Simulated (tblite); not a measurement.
## C₃H₈Al₂Cl₃F: geometry relaxation (part 1 of 3)

C₃H₈Al₂Cl₃F, SMILES [CH3][Al-]1([CH3])[Cl+][Al-]([F])([CH2]Cl)[Cl+]1, computed with GFN2-xTB geometry optimisation, gas phase (tblite 0.8.0).

It belongs to a series of runs on one base structure; here: H on Al replaced by CH2Cl.

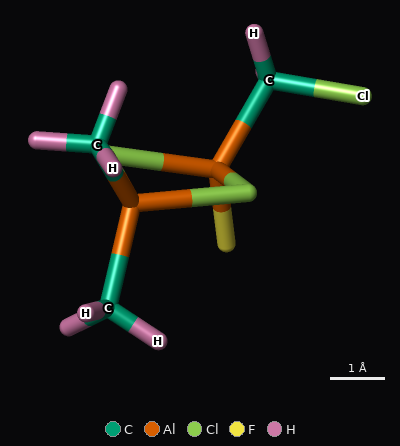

Figure 1. The structure as given in the input (stick view, seen at a tilt). Sticks mark near contacts. Bond lengths as drawn: Al–C 1.97 to 2.00 Å, Al–Cl 2.20 to 2.22 Å, Al–F 1.78 Å, C–Cl 1.79 Å and C–H 1.09 to 1.13 Å.

### Input
```
{"job": {"kind": "relax", "xc": "GFN2-xTB", "basis": "xTB"}, "charge": 0, "multiplicity": 1}
C     -2.244100     0.903100    -1.299800
Al    -1.126600    -0.038600     0.021300
C     -2.188400    -0.845700     1.506000
Cl     0.537300     1.123500     0.875900
Al     1.906200    -0.532700     0.303600
F      2.377100    -1.629800     1.624700
C      3.452800     0.256500    -0.686900
Cl     4.130700     1.525800     0.385000
Cl     0.317600    -1.385300    -0.954000
H     -1.566300     1.403700    -2.010900
H     -2.785800     0.119700    -1.891500
H     -2.947500     1.618100    -0.811600
H     -2.185300    -1.946600     1.504300
H     -3.229400    -0.440000     1.365300
H     -1.866100    -0.416400     2.488900
H      4.261000    -0.474100    -0.826700
H      3.149900     0.770900    -1.603500
```

The first line tells a small driver script what to run in tblite; the rest is the geometry in Å.

Command:
```bash
OMP_NUM_THREADS=1 python <driver script> task.json out
```

### The program's output
```
step      E/eV     max force
  0    -850.03648    2.182
  1    -850.24859    1.458
  2    -850.38877    1.855
  3    -850.43671    0.514
  4    -850.47069    0.449
  5    -850.51319    0.456
  6    -850.53131    0.444
  7    -850.56615    0.392
  8    -850.58620    0.315
  9    -850.60669    0.342
 10    -850.62138    0.295
 11    -850.63328    0.263
 12    -850.64294    0.277
 13    -850.65250    0.270
 14    -850.66570    0.347
 15    -850.68712    0.413
 16    -850.71289    0.469
 17    -850.73614    0.458
 18    -850.75688    0.320
 19    -850.76789    0.285
 20    -850.77701    0.159
 21    -850.78099    0.171
 22    -850.78328    0.097
 23    -850.78527    0.107
 24    -850.78804    0.115
 25    -850.79135    0.194
 26    -850.79518    0.199
 27    -850.79914    0.209
 28    -850.80285    0.220
 29    -850.80615    0.177
 30    -850.80954    0.206
 31    -850.81317    0.189
 32    -850.81621    0.114
 33    -850.81794    0.089
 34    -850.81890    0.079
 35    -850.81986    0.078
 36    -850.82136    0.102
 37    -850.82335    0.099
 38    -850.82523    0.092
 39    -850.82655    0.094
 40    -850.82755    0.078
 41    -850.82864    0.088
 42    -850.82993    0.084
 43    -850.83111    0.072
 44    -850.83215    0.078
 45    -850.83335    0.078
 46    -850.83486    0.077
 47    -850.83660    0.094
 48    -850.83821    0.090
 49    -850.83947    0.075
 50    -850.84062    0.076
 51    -850.84190    0.068
 52    -850.84328    0.072
 53    -850.84459    0.075
 54    -850.84578    0.062
 55    -850.84678    0.067
 56    -850.84748    0.066
 57    -850.84809    0.066
 58    -850.84882    0.067
 59    -850.84970    0.058
 60    -850.85010    0.049
 61    -850.85034    0.041
 62    -850.85050    0.039
 63    -850.85070    0.040
 64    -850.85097    0.060
 65    -850.85138    0.071
 66    -850.85189    0.057
 67    -850.85235    0.042
 68    -850.85265    0.042
 69    -850.85285    0.041
 70    -850.85307    0.043
 71    -850.85333    0.038
 72    -850.85356    0.031
 73    -850.85373    0.032
 74    -850.85387    0.033
 75    -850.85409    0.032
 76    -850.85446    0.052
 77    -850.85495    0.061
 78    -850.85534    0.042
 79    -850.85553    0.031
 80    -850.85565    0.030
 81    -850.85581    0.040
 82    -850.85611    0.061
 83    -850.85657    0.075
 84    -850.85717    0.071
 85    -850.85775    0.051
 86    -850.85826    0.051
 87    -850.85876    0.050
 88    -850.85924    0.055
 89    -850.85961    0.059
 90    -850.85988    0.038
 91    -850.86010    0.031
 92    -850.86030    0.035
 93    -850.86064    0.038
 94    -850.86109    0.050
 95    -850.86158    0.047
 96    -850.86200    0.045
 97    -850.86235    0.038
 98    -850.86268    0.038
 99    -850.86307    0.051
100    -850.86348    0.048
101    -850.86392    0.057
102    -850.86431    0.045
103    -850.86468    0.042
104    -850.86507    0.039
105    -850.86549    0.034
106    -850.86576    0.038
107    -850.86595    0.031
108    -850.86612    0.032
109    -850.86636    0.033
110    -850.86661    0.034
111    -850.86678    0.071
112    -850.86707    0.037
113    -850.86734    0.032
114    -850.86760    0.045
115    -850.86793    0.045
116    -850.86824    0.037
117    -850.86848    0.035
118    -850.86868    0.032
119    -850.86893    0.040
120    -850.86926    0.051
121    -850.86965    0.063
122    -850.87003    0.049
123    -850.87031    0.045
124    -850.87055    0.040
125    -850.87073    0.029
126    -850.87090    0.019
127    -850.87095    0.017
128    -850.87102    0.016
129    -850.87106    0.016
130    -850.87111    0.017
131    -850.87118    0.019
132    -850.87129    0.029
133    -850.87147    0.037
134    -850.87172    0.035
135    -850.87197    0.031
136    -850.87215    0.029
137    -850.87228    0.025
138    -850.87240    0.027
139    -850.87251    0.033
140    -850.87261    0.022
141    -850.87270    0.023
142    -850.87280    0.024
143    -850.87289    0.031
144    -850.87305    0.033
145    -850.87322    0.036
146    -850.87343    0.044
147    -850.87365    0.037
148    -850.87387    0.037
149    -850.87407    0.041
150    -850.87419    0.041
151    -850.87435    0.036
152    -850.87450    0.029
153    -850.87463    0.031
154    -850.87474    0.024
155    -850.87485    0.019
156    -850.87493    0.017
157    -850.87499    0.016
158    -850.87504    0.015
159    -850.87508    0.012
160    -850.87510    0.010
```

### Trajectory as extended XYZ (Å, eV, eV/Å), 28 of the 161 frames kept, from step=0 to step=160
```
17
Properties=species:S:1:pos:R:3:forces:R:3 step=0 energy=-850.03648
C    -2.2441    0.9031   -1.2998    0.4040  -0.3360  -0.2500
Al   -1.1266   -0.0386    0.0213   -1.0770  -0.0160   0.4680
C    -2.1884   -0.8457    1.5060    0.0540   0.7850   0.0700
Cl    0.5373    1.1235    0.8759    0.3650  -0.1940   0.0120
Al    1.9062   -0.5327    0.3036    0.4860  -0.9320   1.7880
F     2.3771   -1.6298    1.6247   -0.7050   1.3060  -1.5990
C     3.4528    0.2565   -0.6869   -0.4250  -0.3660   0.0360
Cl    4.1307    1.5258    0.3850   -0.0590   0.0300   0.1740
Cl    0.3176   -1.3853   -0.9540    0.2960  -0.1360   0.0740
H    -1.5663    1.4037   -2.0109   -0.6180   0.3490  -0.0880
H    -2.7858    0.1197   -1.8915    0.0960   0.8480   0.4910
H    -2.9475    1.6181   -0.8116    0.4930  -0.5660  -0.7480
H    -2.1853   -1.9466    1.5043   -0.3070   0.4510   0.4780
H    -3.2294   -0.4400    1.3653    0.8210  -0.7010   0.0570
H    -1.8661   -0.4164    2.4889   -0.2400  -0.7740  -0.4260
H     4.2610   -0.4741   -0.8267   -0.1270   0.3990  -0.3750
H     3.1499    0.7709   -1.6035    0.5440  -0.1460  -0.1620
17
Properties=species:S:1:pos:R:3:forces:R:3 step=6 energy=-850.53131
C    -2.1782    0.8984   -1.3341   -0.0730   0.1410  -0.2450
Al   -1.1748   -0.0401    0.0481    0.1390  -0.0650  -0.0880
C    -2.1704   -0.8311    1.5253   -0.0980  -0.0770   0.2010
Cl    0.5770    1.0824    0.8836   -0.1660   0.2240   0.1740
Al    1.9049   -0.5081    0.3644    0.2460  -0.2860   0.2350
F     2.3292   -1.5775    1.5640   -0.1520   0.2340  -0.1930
C     3.4135    0.2334   -0.6865    0.1650   0.0720  -0.2130
Cl    4.0982    1.5036    0.4078   -0.1760  -0.0950   0.1260
Cl    0.3536   -1.3903   -0.9074   -0.0790  -0.0650   0.0990
H    -1.6244    1.4768   -2.0700   -0.0170   0.0900  -0.2500
H    -2.8004    0.1776   -1.8727    0.1380  -0.0450  -0.1060
H    -2.9034    1.5763   -0.8838    0.0490   0.1280   0.1280
H    -2.2209   -1.9145    1.5709    0.0290  -0.2590   0.0690
H    -3.2008   -0.4993    1.3662   -0.0050   0.0300   0.0710
H    -1.8766   -0.4898    2.5185   -0.0410  -0.0130   0.1680
H     4.2510   -0.4330   -0.8804    0.0680  -0.1410   0.0000
H     3.2156    0.7472   -1.6237   -0.0270   0.1290  -0.1750
17
Properties=species:S:1:pos:R:3:forces:R:3 step=12 energy=-850.64294
C    -2.1358    0.9417   -1.4039    0.0570  -0.0680   0.0520
Al   -1.1911   -0.0534    0.0410    0.0480   0.0130   0.0400
C    -2.1658   -0.8718    1.5780   -0.0210   0.0620  -0.0510
Cl    0.5488    1.1116    0.9438   -0.0100  -0.1430  -0.0960
Al    1.9456   -0.4561    0.3645   -0.1410   0.0490   0.1150
F     2.2858   -1.5442    1.5677    0.0270   0.2000  -0.0980
C     3.4282    0.2236   -0.7711   -0.0330  -0.0260  -0.0260
Cl    3.9912    1.4306    0.4706   -0.1840  -0.2070   0.0040
Cl    0.3474   -1.4178   -0.8251   -0.0390   0.0630   0.1140
H    -1.6719    1.5415   -2.1917    0.1130  -0.0620   0.1330
H    -2.7552    0.1976   -1.9197   -0.0040   0.0260   0.0200
H    -2.8449    1.5991   -0.8890    0.0000   0.0050  -0.0420
H    -2.2268   -1.9624    1.6352    0.0580   0.0070  -0.0810
H    -3.1920   -0.5261    1.4126   -0.0820  -0.0400   0.0400
H    -1.9053   -0.5390    2.5887    0.0900   0.0330  -0.0650
H     4.2754   -0.4480   -0.9201   -0.0050   0.0870  -0.0900
H     3.2593    0.7849   -1.6913    0.1270   0.0010   0.0320
17
Properties=species:S:1:pos:R:3:forces:R:3 step=18 energy=-850.75688
C    -2.0962    0.9414   -1.4008    0.0680   0.0130  -0.0370
Al   -1.2052   -0.0581    0.0563   -0.2650   0.0030   0.0530
C    -2.1882   -0.8767    1.5799    0.0930   0.0450  -0.0110
Cl    0.4770    1.1084    0.9452   -0.0190   0.3020   0.0630
Al    1.9354   -0.3606    0.3584    0.0920   0.0060  -0.2110
F     2.3058   -1.4157    1.5676    0.0930  -0.0630   0.1330
C     3.4043    0.1781   -0.8786   -0.0100  -0.0300  -0.0330
Cl    3.7644    1.2289    0.5588   -0.0090   0.0280   0.2110
Cl    0.3023   -1.4246   -0.7055    0.2060  -0.2110  -0.1240
H    -1.5887    1.5214   -2.1737    0.1430   0.0380   0.0770
H    -2.7062    0.2144   -1.9478   -0.1140   0.0360   0.0740
H    -2.7939    1.6256   -0.9047   -0.0500  -0.0540  -0.1150
H    -2.1720   -1.9751    1.6024   -0.0690   0.1580   0.0460
H    -3.2356   -0.5706    1.4941   -0.0030  -0.1200   0.0000
H    -1.8647   -0.5370    2.5716    0.0060  -0.0960  -0.0130
H     4.2973   -0.4337   -0.9993   -0.0950  -0.1210  -0.0310
H     3.3574    0.8458   -1.7338   -0.0660   0.0650  -0.0830
17
Properties=species:S:1:pos:R:3:forces:R:3 step=24 energy=-850.78804
C    -2.0905    0.9370   -1.3992   -0.0460   0.0390  -0.0280
Al   -1.2203   -0.0546    0.0631    0.0730  -0.0550   0.0070
C    -2.1890   -0.8699    1.5799   -0.0040  -0.0750   0.0680
Cl    0.4645    1.1444    0.9318   -0.0330   0.0440  -0.0580
Al    1.9258   -0.3571    0.3461    0.1020   0.0170  -0.0500
F     2.3276   -1.3902    1.5748    0.0090   0.0100   0.0180
C     3.3972    0.1824   -0.8928   -0.0980  -0.0360   0.0330
Cl    3.7394    1.1915    0.5904    0.0760  -0.0040   0.0080
Cl    0.3297   -1.4481   -0.7055   -0.0590   0.0120   0.0090
H    -1.5399    1.5130   -2.1438    0.0650  -0.0070  -0.0280
H    -2.7178    0.2277   -1.9465    0.0060  -0.0140  -0.0840
H    -2.7988    1.6274   -0.9319    0.0000   0.0610   0.0010
H    -2.1713   -1.9632    1.6005    0.0170  -0.0550   0.0100
H    -3.2444   -0.5947    1.5087   -0.0200   0.0250   0.0070
H    -1.8540   -0.5468    2.5702   -0.0040  -0.0020   0.0550
H     4.2749   -0.4527   -1.0167   -0.0890   0.0040  -0.0110
H     3.3599    0.8660   -1.7390    0.0030   0.0360   0.0420
17
Properties=species:S:1:pos:R:3:forces:R:3 step=30 energy=-850.80954
C    -2.0891    0.9383   -1.4089    0.0340  -0.0160  -0.0240
Al   -1.2327   -0.0734    0.0733   -0.0870   0.0100  -0.0590
C    -2.1819   -0.8984    1.6109   -0.0070   0.0160   0.0170
Cl    0.4536    1.1875    0.8607   -0.0050  -0.0200  -0.0060
Al    1.9202   -0.3366    0.3480   -0.1810  -0.0160   0.0970
F     2.3474   -1.3512    1.5843   -0.0420  -0.0170   0.0060
C     3.3532    0.1967   -0.9000    0.1210   0.1030   0.0240
Cl    3.7763    1.1386    0.6134    0.0400  -0.0030  -0.0210
Cl    0.3309   -1.4610   -0.6891   -0.0760   0.0360   0.0550
H    -1.4722    1.4892   -2.1252    0.0540  -0.0060   0.0280
H    -2.7104    0.2632   -2.0076    0.0130   0.0040   0.0340
H    -2.7867    1.6676   -0.9808    0.0540  -0.0480  -0.0060
H    -2.1671   -1.9930    1.6262    0.0160  -0.0020  -0.0020
H    -3.2367   -0.6143    1.5389    0.0010  -0.0170  -0.0310
H    -1.8615   -0.5777    2.6073    0.0620  -0.0120   0.0130
H     4.1906   -0.4790   -1.0488    0.0530  -0.0680  -0.0600
H     3.3591    0.9155   -1.7124   -0.0510   0.0570  -0.0670
17
Properties=species:S:1:pos:R:3:forces:R:3 step=36 energy=-850.82136
C    -2.0742    0.9361   -1.4239    0.0400  -0.0340   0.0200
Al   -1.2611   -0.0835    0.0712   -0.0430   0.0060   0.0550
C    -2.1782   -0.9114    1.6294    0.0000   0.0270  -0.0300
Cl    0.4335    1.2108    0.8302    0.0140  -0.0040   0.0290
Al    1.8945   -0.3201    0.3569    0.0470   0.0120  -0.0300
F     2.3336   -1.3352    1.5912   -0.0700   0.0070  -0.0240
C     3.3453    0.2151   -0.9011   -0.0720  -0.0260  -0.0350
Cl    3.8078    1.1081    0.6225    0.0220   0.0120  -0.0140
Cl    0.2986   -1.4628   -0.6581    0.0300  -0.0300  -0.0020
H    -1.4137    1.4735   -2.1120   -0.0040  -0.0160   0.0000
H    -2.6985    0.2795   -2.0386    0.0230   0.0310  -0.0100
H    -2.7600    1.6796   -1.0042    0.0230  -0.0030  -0.0290
H    -2.1559   -2.0070    1.6372    0.0100   0.0240  -0.0100
H    -3.2354   -0.6328    1.5571    0.0170  -0.0260   0.0500
H    -1.8456   -0.5965    2.6251    0.0040   0.0000  -0.0430
H     4.1547   -0.4924   -1.0874   -0.0240   0.0790  -0.0080
H     3.3475    0.9511   -1.7055   -0.0170  -0.0590   0.0810
17
Properties=species:S:1:pos:R:3:forces:R:3 step=41 energy=-850.82864
C    -2.0482    0.9282   -1.4348   -0.0050   0.0310  -0.0130
Al   -1.2810   -0.0840    0.0831    0.0350  -0.0310  -0.0290
C    -2.1791   -0.9185    1.6387   -0.0110  -0.0170   0.0410
Cl    0.4136    1.2305    0.8230    0.0440  -0.0250   0.0180
Al    1.8751   -0.3016    0.3519   -0.0120  -0.0340   0.0060
F     2.2857   -1.3183    1.5914   -0.0110  -0.0160   0.0600
C     3.3203    0.2207   -0.9079    0.0090   0.0180   0.0230
Cl    3.8322    1.0762    0.6241   -0.0480   0.0090  -0.0010
Cl    0.2826   -1.4776   -0.6239    0.0070   0.0210  -0.0370
H    -1.3531    1.4493   -2.1001    0.0270   0.0060  -0.0210
H    -2.6753    0.3012   -2.0742    0.0160  -0.0290  -0.0070
H    -2.7227    1.6914   -1.0337    0.0040   0.0300  -0.0110
H    -2.1371   -2.0131    1.6384    0.0180  -0.0090  -0.0200
H    -3.2411   -0.6614    1.6049   -0.0400   0.0090   0.0150
H    -1.8238   -0.6080    2.6260    0.0290   0.0190   0.0320
H     4.1232   -0.4801   -1.1297   -0.0050  -0.0270  -0.0070
H     3.3216    0.9770   -1.6870   -0.0560   0.0460  -0.0500
```

Run time: the GFN2-xTB geometry optimisation behind this (17 atoms in its input) took 3.6 s of wall time on one thread of Arm Neoverse N1, with a peak memory of 0.18 GiB. The host was shared with other jobs, which can slow a run.
